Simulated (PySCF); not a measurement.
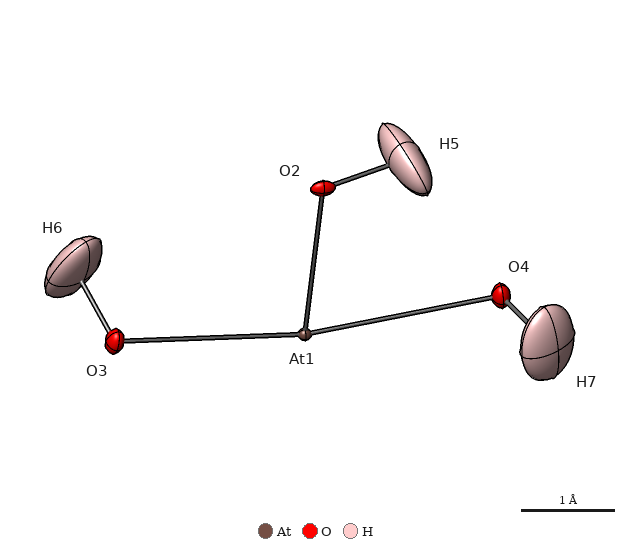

Displacement ellipsoids at the 50 % level, enlarged 1.5 times, from the internal vibrations of the free molecule (harmonic, no overall translation or rotation; no half-axis is drawn under 0.075 Å). Vibrations computed with RKS-based PBE0, At def2-SVP with ECP60, O def2-SVP, H def2-SVP; scalar-relativistic core potentials; density fitting (PySCF 2.14.0). Temperature: 100 K.

Question: Which atom moves most?

Answer: H6, with U_eq = 0.0300 Å².

Question: Does H6 move more along its bond or across it?

Answer: Across it: the root-mean-square amplitude is 0.084 Å along the bond and up to 0.247 Å across, since bending and torsion are softer than stretching.

List U_eq and the three principal root-mean-square amplitudes for each kind of atom.

```csv
atom,U_eq (Å²),rms amplitudes (Å)
At1,0.00006,"0.006, 0.008, 0.010"
O2,0.0019,"0.023, 0.043, 0.059"
O3,0.0032,"0.042, 0.055, 0.069"
O4,0.0032,"0.044, 0.054, 0.069"
H5,0.0241,"0.082, 0.141, 0.214"
H6,0.0300,"0.082, 0.149, 0.247"
H7,0.0243,"0.082, 0.150, 0.209"
```

Cost: the PySCF run behind this (7 atoms in its input) took 97 s of wall time on 2 threads of AMD EPYC 9R45 (Zen 5). The host was shared with other jobs.
